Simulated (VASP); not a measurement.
**1T-MnCl2 under 1T-ZrS2, AA in VASP**

Aim: model 1T-MnCl2 under 1T-ZrS2, AA by a slab and find how far its highest filled level lies below the vacuum.

Method: PBE with D3(BJ), spin-polarised from a ferromagnetic start; plane waves and PAW (Cl, Mn, S, Zr_sv), in VASP 6.6.1.

### Step 1. The starting structure

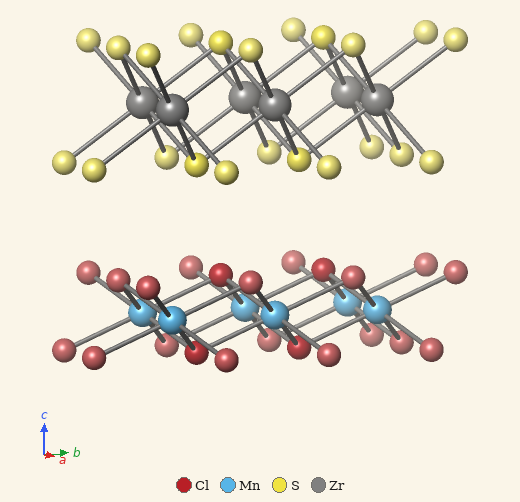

Start, viewed from the side, with the c axis up; chlorine red, manganese blue, sulfur yellow, zirconium grey. 1×2×1 cells are drawn. Some periodic images of atoms are drawn too.

The cell holds 6 atoms: 2 Cl, 1 Mn, 2 S and 1 Zr. Cell: a = 3.700 Å, b = 3.700 Å, c = 26.160 Å, α = 90.0°, β = 90.0°, γ = 120.0°. Vacuum lies along c.

As a file:

```
Cl Mn S Zr
1.0
     3.70000    0.00000    0.00000
    -1.85000    3.20429    0.00000
     0.00000    0.00000   26.15954
Cl Mn S Zr
2 1 2 1
Cartesian
  1.8500 1.0681 9.0000
  0.0000 2.1362 10.9587
  0.0000 0.0000 9.9794
  1.8500 1.0681 14.0087
  0.0000 2.1362 17.1595
  0.0000 0.0000 15.5841
```

### Step 2. Surface relaxation

The sheet's cell relaxes in its plane with the atoms, while the vacuum is kept.

The input, INCAR:

```
SYSTEM = ZrMnS2Cl2
PREC = Normal
ENCUT = 400
EDIFF = 1E-05
NELM = 120
ISMEAR = -1
SIGMA = 0.05
LREAL = .FALSE.
ALGO = Fast
GGA = PE
IVDW = 12
NBANDS = 31
ISPIN = 2
MAGMOM = 0.6 0.6 4 0.6 0.6 0.6
LMAXMIX = 4
LORBIT = 11
LWAVE = .FALSE.
LCHARG = .FALSE.
KPAR = 2
IBRION = 2
NSW = 40
ISIF = 3
EDIFFG = -0.02
POTIM = 0.4
IDIPOL = 3
LDIPOL = .TRUE.
DIPOL = 0.5 0.5 0.489
LATTICE_CONSTRAINTS = .TRUE. .TRUE. .FALSE.
```

The input, POSCAR:

```
ZrMnS2Cl2
1.0
    3.7000000000      0.0000000000      0.0000000000
   -1.8500000000      3.2042939940      0.0000000000
    0.0000000000      0.0000000000     26.1595386706
Cl Mn S Zr
2 1 2 1
Direct
    0.6666666667      0.3333333333      0.3440427644
    0.3333333333      0.6666666667      0.4189192584
    0.0000000000      0.0000000000      0.3814810114
    0.6666666667      0.3333333333      0.5355115286
    0.3333333333      0.6666666667      0.6559572356
    0.0000000000      0.0000000000      0.5957343821
```

The input, KPOINTS:

```
Automatic mesh
0
Gamma
12 12 1
0 0 0
```

Potentials, in the order of the species: Cl, Mn, S and Zr_sv (PBE family, release 64).

On the command line:

```
> mpirun -np 2 vasp_std
```

What it wrote:

```text
[banner, memory and clock lines left out]
running    2 mpi-ranks, on    1 nodes
[...]
LDA part: xc-table for (Slater+PW92), standard interpolation
 POSCAR, INCAR and KPOINTS ok, starting setup
[...]
entering main loop
       N       E                     dE             d eps       ncg     rms          rms(c)
DAV:   1     0.422658292183E+03    0.42266E+03   -0.15905E+04  2420   0.972E+02
DAV:   2     0.221362421505E+02   -0.40052E+03   -0.38305E+03  2979   0.284E+02
DAV:   3    -0.358520995621E+02   -0.57988E+02   -0.56600E+02  3601   0.110E+02
DAV:   4    -0.393516395047E+02   -0.34995E+01   -0.34595E+01  3689   0.306E+01
[...]
RMM:  40    -0.358549521838E+02   -0.74182E-04   -0.23740E-05  1708   0.219E-02    0.114E-03
RMM:  41    -0.358549730168E+02   -0.20833E-04   -0.18834E-05  1580   0.205E-02    0.111E-03
RMM:  42    -0.358549824234E+02   -0.94066E-05   -0.13531E-05  1420   0.184E-02
   1 F= -.37235528E+02 E0= -.37232139E+02  d E =-.372355E+02  mag=     4.9781
[... from here on, the cycles between the ionic steps are left out ...]
   2 F= -.38109064E+02 E0= -.38108933E+02  d E =-.873537E+00  mag=     4.9991
[...]
WARNING in EDDRMM: call to ZHEGV failed, returncode =   8  4      7
   4 F= -.38609789E+02 E0= -.38609782E+02  d E =-.486544E+00  mag=     4.9999
   7 F= -.38776417E+02 E0= -.38776417E+02  d E =-.370084E-01  mag=     5.0000
  10 F= -.38810395E+02 E0= -.38810394E+02  d E =-.131604E-01  mag=     5.0000
[...]
WARNING in EDDRMM: call to ZHEGV failed, returncode =   6  3     17
  13 F= -.38814112E+02 E0= -.38814111E+02  d E =-.366150E-02  mag=     5.0000
[...]
WARNING in EDDRMM: call to ZHEGV failed, returncode =   8  4     12
  16 F= -.38815136E+02 E0= -.38815134E+02  d E =-.102422E-02  mag=     5.0000
[...]
WARNING in EDDRMM: call to ZHEGV failed, returncode =   6  3     15
  19 F= -.38816692E+02 E0= -.38816690E+02  d E =-.162280E-02  mag=     5.0000
  22 F= -.38816668E+02 E0= -.38816666E+02  d E =-.159902E-02  mag=     5.0000
  25 F= -.38817517E+02 E0= -.38817516E+02  d E =-.863293E-03  mag=     5.0000
  28 F= -.38819195E+02 E0= -.38819193E+02  d E =-.101718E-02  mag=     5.0000
[...]
WARNING in EDDRMM: call to ZHEGV failed, returncode =   6  3     18
[...]
WARNING in EDDRMM: call to ZHEGV failed, returncode =   6  3     13
[...]
WARNING in EDDRMM: call to ZHEGV failed, returncode =   6  3     20
[...]
WARNING in EDDRMM: call to ZHEGV failed, returncode =   6  3     17
[...]
WARNING in EDDRMM: call to ZHEGV failed, returncode =   6  3     21
  31 F= -.38821610E+02 E0= -.38821609E+02  d E =-.343267E-02  mag=     5.0000
  34 F= -.38821358E+02 E0= -.38821357E+02  d E =-.318073E-02  mag=     5.0000
[...]
WARNING in EDDRMM: call to ZHEGV failed, returncode =   6  3     23
[...]
WARNING in EDDRMM: call to ZHEGV failed, returncode =   6  3     24
  37 F= -.38822735E+02 E0= -.38822734E+02  d E =-.137671E-02  mag=     5.0000
  39 F= -.38822747E+02 E0= -.38822746E+02  d E =-.138898E-02  mag=     5.0000
  40 F= -.38822679E+02 E0= -.38822678E+02  d E =-.132052E-02  mag=     5.0000
[...]
```

The job ended after 31 min (2 MPI ranks of AMD EPYC 7R43, shared host; peak memory 0.73 GiB).

Lines that name or quote the potential files are left out of all logs, and their timing lines are given in words.

OUTCAR, selected parts (step 2):

```text
 Edisp (eV)   -1.54959

 dipolmoment           0.000000      0.000000      0.005392 electrons x Angstroem

 spin component 1
 k-point     1 :       0.0000    0.0000    0.0000
  band No.  band energies     occupation
    ...
     21      -2.7558      1.00000
     22      -2.0669      1.00000
     23      -2.0669      1.00000
     24      -1.9876      0.99998
     25      -1.9876      0.99998
     26      -0.3457      0.00000
     27      -0.3457      0.00000
     28       0.5806      0.00000
     29       1.9705      0.00000
     30       3.2323      0.00000
    ...

 k-point     2 :       0.0833    0.0000    0.0000
  band No.  band energies     occupation
    ...
     21      -2.6413      1.00000
     22      -2.5101      1.00000
     23      -2.2587      1.00000
     24      -2.1234      1.00000
     25      -2.0312      0.99999
     26      -0.2758      0.00000
     27      -0.0940      0.00000
     28       0.6903      0.00000
     29       2.1815      0.00000
     30       2.8972      0.00000
    ...

 Edisp (eV)   -1.54902

  Total       0.07581     0.07581     0.22036     0.00000     0.00000     0.00000
  in kB       0.40284     0.40284     1.17088     0.00000     0.00000     0.00000
  external pressure =        0.66 kB  Pullay stress =        0.00 kB

 POSITION                                       TOTAL-FORCE (eV/Angst)
 -----------------------------------------------------------------------------------
      1.82411      1.05315      8.50208         0.000000     -0.000000      0.008945
     -0.00000      2.10631     11.29910         0.000000     -0.000000     -0.024831
      0.00000      0.00000      9.90615        -0.000000      0.000000     -0.003233
      1.82411      1.05315     14.21213        -0.000000     -0.000000     -0.075911
     -0.00000      2.10631     17.11121        -0.000000     -0.000000      0.087555
      0.00000      0.00000     15.65983         0.000000      0.000000      0.007476
 -----------------------------------------------------------------------------------
    total drift:                                0.000000      0.000001      0.011690

  FREE ENERGIE OF THE ION-ELECTRON SYSTEM (eV)
  ---------------------------------------------------
  free  energy   TOTEN  =       -38.8226786825 eV

  energy  without entropy=      -38.8226764849  energy(sigma->0) =      -38.82267758

 vacuum level on the upper side and lower side of the slab         4.214         4.123

 magnetization (x)
# of ion       s       p       d       tot
------------------------------------------
    1        0.009   0.096   0.000   0.104
    2        0.009   0.095   0.000   0.104
    3        0.031   0.024   4.375   4.430
    4        0.000   0.000   0.000   0.000
    5        0.000   0.000   0.000   0.000
    6        0.000   0.000   0.002   0.002
--------------------------------------------------
tot          0.050   0.215   4.377   4.641

[... 24 further parts left out ...]
[key lines of the parts left out:]
E-fermi :  -1.4469
```

CONTCAR:

```
ZrMnS2Cl2
   1.00000000000000
     3.6482291960559703   -0.0000000000000002    0.0000000000000000
    -1.8241145980279851    3.1594591626102684    0.0000000000000000
     0.0000000000000000    0.0000000000000000   26.1595386705999999
  Cl              Mn              S               Zr
     2     1     2     1
Direct
     0.6666666667000030    0.3333333332999970    0.3250089313401431
     0.3333333332999970    0.6666666667000030    0.4319303923250614
     0.0000000000000000    0.0000000000000000    0.3786823045328130
     0.6666666667000030    0.3333333332999970    0.5432866457664967
     0.3333333332999970    0.6666666667000030    0.6541098520280434
     0.0000000000000000    0.0000000000000000    0.5986280545074389
```

The steps of the relaxation (22 of 40):

```csv
step,energy less that of the first step (eV),largest force (eV/Å),pressure (GPa),volume (Å³)
1,0.0000,3.6649,2.42,310.14
3,-0.8877,1.3861,-2.01,336.67
5,-1.5037,0.4969,0.48,311.12
7,-1.5409,0.3946,0.23,309.82
8,-1.5574,0.3103,-0.45,308.09
10,-1.5749,0.2115,0.19,302.14
12,-1.5784,0.0954,0.06,301.73
14,-1.5793,0.0645,0.08,301.22
16,-1.5796,0.0622,0.18,300.68
18,-1.5802,0.0450,0.15,301.21
20,-1.5812,0.0928,0.00,302.41
21,-1.5811,0.1115,-0.06,303.01
23,-1.5811,0.0967,-0.03,302.52
25,-1.5820,0.1004,0.04,302.46
27,-1.5826,0.1223,0.10,302.40
29,-1.5855,0.0544,0.00,302.77
31,-1.5861,0.0584,-0.05,303.00
33,-1.5859,0.0617,-0.08,303.11
34,-1.5858,0.0495,-0.08,303.06
36,-1.5870,0.0685,-0.01,302.12
38,-1.5873,0.1101,0.09,300.94
40,-1.5872,0.0876,0.07,301.53
```

```csv
cell as run,before,after,change
a (Å),3.700,3.648,-1.4 %
b (Å),3.700,3.648,-1.4 %
```

The atoms that moved most (Å, along periodic axes as changes of fractional coordinates times the final cell, across vacuum about the mean position):

```csv
atom,dx,dy,dz,length
Cl1,0.000,0.000,-0.498,0.498
Cl2,0.000,0.000,0.340,0.340
S4,0.000,0.000,0.203,0.203
Zr6,0.000,0.000,0.076,0.076
Mn3,0.000,0.000,-0.073,0.073
S5,0.000,0.000,-0.048,0.048
```

The relaxed structure:

```
Cl Mn S Zr
1.0
     3.64823    0.00000    0.00000
    -1.82411    3.15946    0.00000
     0.00000    0.00000   26.15954
Cl Mn S Zr
2 1 2 1
Direct
  0.66667 0.33333 0.32501
  0.33333 0.66667 0.43193
  0.00000 0.00000 0.37868
  0.66667 0.33333 0.54329
  0.33333 0.66667 0.65411
  0.00000 0.00000 0.59863
```

The run used up its steps with a largest force of 0.09 eV/Å at its last finished step, so it is continued.

[end of part 1 of 4]

[Lines on the potential files, build, host, timing and source positions are cut from VASP's logs without a mark.]

[Logs are printed without paths, hosts, clocks, repeated set-up lines and the standing remarks that a program may print on its own settings, such as how far it seeks lower states.]

[Hosts, paths, dates, database ids (printed as entryN), source tags and the programs' standing remarks are cut or masked in the printed files.]

[Runs that stopped without an error message from VASP are left out.]

[In band tables of VASP the shares of atoms and orbitals are scaled to a sum of 1 inside the atoms' spheres.]
